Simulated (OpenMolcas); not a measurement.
# CH5BFN (charge +1): single-point calculation (part 1 of 3)

- system: CH5BFN, charge +1, multiplicity 2
- method: CASPT2/ANO-RCC-VDZP, DKH2 (OpenMolcas 26.06)

The geometry is that of the parent species in another charge or spin state. The geometry comes from this level: PBE0-D4/def2-TZVP.

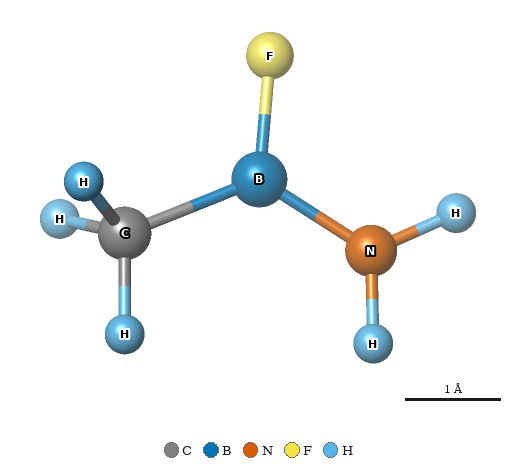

*The input geometry (ball-and-stick view, seen at a tilt).*

**Input file**
```
>>> EXPORT MOLCAS_PRINT=2

&GATEWAY
  Coord
  9
  angstrom
  C       -0.428400       0.964700      -0.539000
  B        0.098200      -0.482300      -0.251400
  N        0.546200      -0.928100       0.993800
  F        0.128500      -1.370900      -1.263800
  H        0.176600       1.438400      -1.318100
  H       -0.424000       1.616300       0.336600
  H       -1.450400       0.924300      -0.928000
  H        0.878700      -1.865200       1.143700
  H        0.563100      -0.343500       1.809000
  Basis=ANO-RCC-VDZP
  Group=NoSym
  RICD

&SEWARD

&RASSCF
  FileOrb=$CurrDir/step2.RasOrb
  Spin=2
  Nactel=3 0 0
  Inactive=14
  Ras2=4
  OrbListing=NoCore
  OrbAppear=Compact

&CASPT2
  IPEA=0
  Shift=0.2
```

Launch command:
```bash
export MOLCAS_MEM=1860
pymolcas step8.input > step8.log
```

**Log**
```
--- Start Module: gateway ---

                                              &GATEWAY

                       available to each process: 1.9 GB of memory, 1 thread

++    Symmetry information:
      ---------------------

                    Character Table for C1

                             E
                    a        1  x, y, xy, Rz, z, xz, Ry, yz, Rx, I
--

++    Basis set information:
      ----------------------

      Basis set label: C.ANO-RCC...3S2P1D.

      Electronic valence basis set:
      ------------------
      Associated Effective Charge   6.000000 au
      Associated Actual Charge      6.000000 au
      Nuclear Model: Point charge

      Shell  nPrim  nBasis  Cartesian Spherical Contaminant
         s      14       3        X
         p       9       2        X
         d       4       1                 X

      Basis set label: B.ANO-RCC...3S2P1D.

      Electronic valence basis set:
      ------------------
      Associated Effective Charge   5.000000 au
      Associated Actual Charge      5.000000 au
      Nuclear Model: Point charge

      Shell  nPrim  nBasis  Cartesian Spherical Contaminant
         s      14       3        X
         p       9       2        X
         d       5       1                 X

      Basis set label: N.ANO-RCC...3S2P1D.

      Electronic valence basis set:
      ------------------
      Associated Effective Charge   7.000000 au
      Associated Actual Charge      7.000000 au
      Nuclear Model: Point charge

      Shell  nPrim  nBasis  Cartesian Spherical Contaminant
         s      14       3        X
         p       9       2        X
         d       4       1                 X

      Basis set label: F.ANO-RCC...3S2P1D.

      Electronic valence basis set:
      ------------------
      Associated Effective Charge   9.000000 au
      Associated Actual Charge      9.000000 au
      Nuclear Model: Point charge

      Shell  nPrim  nBasis  Cartesian Spherical Contaminant
         s      14       3        X
         p       9       2        X
         d       4       1                 X

      Basis set label: H.ANO-RCC...2S1P.

      Electronic valence basis set:
      ------------------
      Associated Effective Charge   1.000000 au
      Associated Actual Charge      1.000000 au
      Nuclear Model: Point charge

      Shell  nPrim  nBasis  Cartesian Spherical Contaminant
         s       8       2        X
         p       4       1        X
--

++    Molecular structure info:
      -------------------------

                    ************************************************
                    **** Cartesian Coordinates / bohr, angstrom ****
                    ************************************************

     Center  Label                x              y              z                     x              y              z
        1      C1              -0.809559       1.823019      -1.018562             -0.428400       0.964700      -0.539000
        2      B2               0.185571      -0.911415      -0.475077              0.098200      -0.482300      -0.251400
        3      N3               1.032168      -1.753855       1.878010              0.546200      -0.928100       0.993800
        4      F4               0.242830      -2.590626      -2.388236              0.128500      -1.370900      -1.263800
        5      H5               0.333726       2.718182      -2.490848              0.176600       1.438400      -1.318100
        6      H6              -0.801244       3.054364       0.636082             -0.424000       1.616300       0.336600
        7      H7              -2.740859       1.746674      -1.753666             -1.450400       0.924300      -0.928000
        8      H8               1.660502      -3.524717       2.161280              0.878700      -1.865200       1.143700
        9      H9               1.064105      -0.649121       3.418515              0.563100      -0.343500       1.809000

                    ***************************************
                    *    InterNuclear Distances / bohr    *
                    ***************************************

               1 C1            2 B2            3 N3            4 F4            5 H5            6 H6
    1 C1       0.000000
    2 B2       2.960201        0.000000
    3 N3       4.957430        2.638835        0.000000
    4 F4       4.739597        2.546214        4.418608        0.000000
    5 H5       2.067859        4.154426        6.290775        5.310577        0.000000
    6 H6       2.062554        4.235078        5.293653        6.488644        3.343481        0.000000
    7 H7       2.067880        4.155023        6.299087        5.302569        3.307618        3.344107
    8 H8       6.694093        3.994390        1.900263        4.855967        7.897874        7.188236
    9 H9       5.413847        4.000084        1.895946        6.177563        6.840523        4.993722

               7 H7            8 H8            9 H9
    7 H7       0.000000
    8 H8       7.904830        0.000000
    9 H9       6.853396        3.194587        0.000000

                    *******************************************
                    *    InterNuclear Distances / angstrom    *
                    *******************************************

               1 C1            2 B2            3 N3            4 F4            5 H5            6 H6
    1 C1       0.000000
    2 B2       1.566471        0.000000
    3 N3       2.623359        1.396411        0.000000
    4 F4       2.508087        1.347398        2.338226        0.000000
    5 H5       1.094264        2.198428        3.328935        2.810236        0.000000
    6 H6       1.091456        2.241107        2.801280        3.433642        1.769294        0.000000
    7 H7       1.094275        2.198744        3.333334        2.805999        1.750316        1.769625
    8 H8       3.542361        2.113740        1.005576        2.569667        4.179375        3.803851
    9 H9       2.864885        2.116754        1.003291        3.269026        3.619849        2.642564

               7 H7            8 H8            9 H9
    7 H7       0.000000
    8 H8       4.183056        0.000000
    9 H9       3.626661        1.690502        0.000000

                    **************************************
                    *    Valence Bond Angles / degree    *
                    **************************************
                          Atom centers                 Phi
                      2 B2       1 C1       5 H5       110.17
                      2 B2       1 C1       6 H6       113.75
                      2 B2       1 C1       7 H7       110.19
                      5 H5       1 C1       6 H6       108.09
                      5 H5       1 C1       7 H7       106.22
                      6 H6       1 C1       7 H7       108.12
                      1 C1       2 B2       3 N3       124.50
                      1 C1       2 B2       4 F4       118.61
                      3 N3       2 B2       4 F4       116.89
                      2 B2       3 N3       8 H8       122.45
                      2 B2       3 N3       9 H9       122.95
                      8 H8       3 N3       9 H9       114.60

           ***************************************************************
           *              Valence Dihedral Angles / degree               *
           ***************************************************************
                    Atom centers                       Phi1     Phi2     Theta
           3 N3       2 B2       1 C1       5 H5        124.50   110.17   121.17
           3 N3       2 B2       1 C1       6 H6        124.50   113.75    -0.36
           3 N3       2 B2       1 C1       7 H7        124.50   110.19  -121.95
           4 F4       2 B2       1 C1       5 H5        118.61   110.17   -58.79
           4 F4       2 B2       1 C1       6 H6        118.61   113.75   179.67
           4 F4       2 B2       1 C1       7 H7        118.61   110.19    58.08
           1 C1       2 B2       3 N3       8 H8        124.50   122.45  -179.97
           1 C1       2 B2       3 N3       9 H9        124.50   122.95     0.03
           4 F4       2 B2       3 N3       8 H8        116.89   122.45    -0.00
           4 F4       2 B2       3 N3       9 H9        116.89   122.95   180.00
--

            Nuclear Potential Energy            113.11003313 au

--- Stop Module: gateway /rc=_RC_ALL_IS_WELL_ ---
--- Module gateway spent 1 second ---

--- Start Module: seward ---

                                              &SEWARD

                       available to each process: 1.9 GB of memory, 1 thread

               SEWARD will generate:
                  Multipole Moment integrals up to order  2
                  Kinetic Energy integrals
                  Nuclear Attraction integrals (point charge)
                  One-Electron Hamiltonian integrals
                  Velocity integrals
                  Relativistic Douglas-Kroll-Hess integrals:
                    - Parametrization         : EXP
                    - DKH order of Hamiltonian: 2
                    - DKH order of Properties : 0
                         - multipole moment operators
                         - electric potential operators
                         - contact operators
                  Orbital angular momentum around (  0.1787  -0.9593  -0.5658 )
                  Velocity quadrupole around (  0.1787  -0.9593  -0.5658 )
                  Atomic mean-field integrals
                  RI decomposed two-electron repulsion integrals stored Cholesky style
                   - acCD auxiliary basis
                   - CD Threshold:   1.00E-04

                   Integrals are discarded if absolute value <: 1.00E-14
                   Integral cutoff threshold is set to       <: 1.00E-16

            Nuclear Potential Energy            113.11003313 au

      Basis set specifications :
      Symmetry species         a
      Basis functions           81

--- Stop Module: seward /rc=_RC_ALL_IS_WELL_ ---
--- Module seward spent 4 seconds ---

--- Start Module: rasscf ---

                                              &RASSCF

                       available to each process: 1.9 GB of memory, 1 thread

      Header of the ONEINT file:
      --------------------------

      OrdInt status: non-squared

      Cartesian coordinates in angstrom:
      -----------------------------------------------------
      No.  Label        X            Y            Z
      -----------------------------------------------------
       1   C1        -0.42840000   0.96470000  -0.53900000
       2   B2         0.09820000  -0.48230000  -0.25140000
       3   N3         0.54620000  -0.92810000   0.99380000
       4   F4         0.12850000  -1.37090000  -1.26380000
       5   H5         0.17660000   1.43840000  -1.31810000
       6   H6        -0.42400000   1.61630000   0.33660000
       7   H7        -1.45040000   0.92430000  -0.92800000
       8   H8         0.87870000  -1.86520000   1.14370000
       9   H9         0.56310000  -0.34350000   1.80900000
      -----------------------------------------------------
      Nuclear repulsion energy =  113.11003313

++    Wave function specifications:
      -----------------------------

      Number of closed shell electrons          28
      Number of electrons in active shells       3
      Max number of holes in RAS1 space          0
      Max nr of electrons in RAS3 space          0
      Number of inactive orbitals               14
      Number of active orbitals                  4
      Number of secondary orbitals              63
      Spin quantum number                      0.5
      State symmetry                             1
--

++    Orbital specifications:
      -----------------------

      Symmetry species                           1
                                                 a
      Frozen orbitals                            0
      Inactive orbitals                         14
      Active orbitals                            4
      RAS1 orbitals                              0
      RAS2 orbitals                              4
      RAS3 orbitals                              0
      Secondary orbitals                        63
      Deleted orbitals                           0
      Number of basis functions                 81
--

++    CI expansion specifications:
      ----------------------------

      Number of CSFs                            20
      Number of determinants                    24
      Number of root(s) required                 1
      Root chosen for geometry opt.              1
      CI root used                               1

      highest root included in the CI            1
      max. size of the explicit Hamiltonian     20
--

++    Optimization specifications:
      ----------------------------

      RASSCF algorithm: LK RI/DF
      Maximum number of macro iterations       200
      Maximum number of SX iterations          100
      Threshold for RASSCF energy            1.000E-08
      Threshold for max MO rotation          1.000E-01
      Threshold for max BLB element          1.000E-04
      Level shift parameter                  5.000E-01
      Make Quasi-Newton update
--

      The MO-coefficients are taken from the file:
      step2.RasOrb
      Title: RASSCF average (pseudo-natural) orbitals

      Total molecular charge    1.00

      ************************************************************************************************************************
      *                                            Wave function control section                                             *
      ************************************************************************************************************************

                                         RASSCF iterations: Energy and convergence statistics
                                         ----------------------------------------------------

          iter iter root      energy       change     param      element    value   shift minimum  type update hh:mm:ss
 Nr of preliminary CI iterations:   1
        1   1   42    1  -219.31509859    0.00E+00   4.61E-02    9  21 1 -6.61E-02*  0.40   0.00    SX    NO    0:00:00
        2   1   17    1  -219.35673124   -4.16E-02*  2.92E-02    9  21 1 -1.81E-02*  0.34   0.00    SX    NO    0:00:00
        3   1   19    1  -219.36016149   -3.43E-03* -2.99E-02    9  21 1 -8.76E-03*  0.32   0.00    SX    NO    0:00:00
        4   1   17    1  -219.36092676   -7.65E-04* -2.55E-02   16  29 1 -3.34E-03*  0.32   0.00    SX    NO    0:00:00
        5   1   17    1  -219.36113913   -2.12E-04* -3.23E-02   16  29 1 -2.27E-03*  0.31   2.41    LS   YES    0:00:00
        6   1   16    1  -219.36125068   -1.12E-04* -2.18E-02   10  43 1  2.55E-03*  0.31   1.15    QN   YES    0:00:00
        7   1   16    1  -219.36129617   -4.55E-05* -2.57E-02    9  21 1  1.02E-03*  0.31   1.58    QN   YES    0:00:00
        8   1   15    1  -219.36132893   -3.28E-05*  1.57E-02   10  17 1 -6.66E-04*  0.31   1.55    QN   YES    0:00:00
        9   1   15    1  -219.36134210   -1.32E-05* -8.65E-03   10  43 1 -4.86E-04*  0.31   1.45    QN   YES    0:00:00
       10   1   14    1  -219.36134719   -5.09E-06* -5.51E-03    9  21 1 -2.31E-04*  0.31   1.62    QN   YES    0:00:00
       11   1   13    1  -219.36135004   -2.85E-06*  3.57E-03   16  29 1  1.83E-04*  0.31   1.54    QN   YES    0:00:00
       12   1   12    1  -219.36135122   -1.18E-06* -2.11E-03   14  26 1 -1.27E-04*  0.31   1.43    QN   YES    0:00:00
       13   1   10    1  -219.36135157   -3.52E-07* -8.11E-04   10  32 1 -7.51E-05   0.31   1.36    QN   YES    0:00:00
       14   1   10    1  -219.36135165   -8.15E-08* -1.77E-04   10  28 1  2.82E-05   0.31   1.34    QN   YES    0:00:00
       15   1    9    1  -219.36135167   -1.88E-08* -1.91E-04    8  24 1  1.11E-05   0.31   1.51    QN   YES    0:00:00
       16   1    9    1  -219.36135168   -9.01E-09  -3.11E-04   14  26 1  1.10E-05   0.31   1.85    QN   YES    0:00:00
      Convergence after 16 iterations
       17   1    9    1  -219.36135169   -8.79E-09  -3.11E-04   13  29 1  1.56E-05   0.31   1.85    QN   YES    0:00:00

      ************************************************************************************************************************
                                                      Wave function printout:
                       occupation of active orbitals, and spin coupling of open shells (u,d: Spin up or down)
      ************************************************************************************************************************

      Note: transformation to natural orbitals
      has been made, which may change the order of the CSFs.

      printout of CI-coefficients larger than  0.05 for root  1
      energy=    -219.361352
      conf/sym  1111     Coeff  Weight
             1  2u00  -0.99593 0.99188
            13  u0ud  -0.05457 0.00298
            18  0u02  -0.06343 0.00402

      Natural orbitals and occupation numbers for root  1
      sym 1:   1.987552   0.997050   0.003543   0.011854

      ************************************************************************************************************************
      *                                                    Final results                                                     *
      ************************************************************************************************************************

++    Final optimization conditions:
      ------------------------------

      Average CI energy                            -219.36135169
      RASSCF energy for state  1                   -219.36135169
      Super-CI energy                                -0.00000000
      RASSCF energy change                           -0.00000001
      Max change in MO coefficients               2.877E-04
      Max non-diagonal density matrix element    -3.107E-04
      Maximum BLB matrix element                  1.558E-05
      (orbital pair  13,  29 in symmetry   1)
      Norm of electronic gradient            5.997E-05
--
```

The OpenMolcas run behind this (9 atoms in its input) needed 16 s (wall time) on one thread of AMD EPYC 7R43 (Zen 3). The host was shared, so the time is rough.
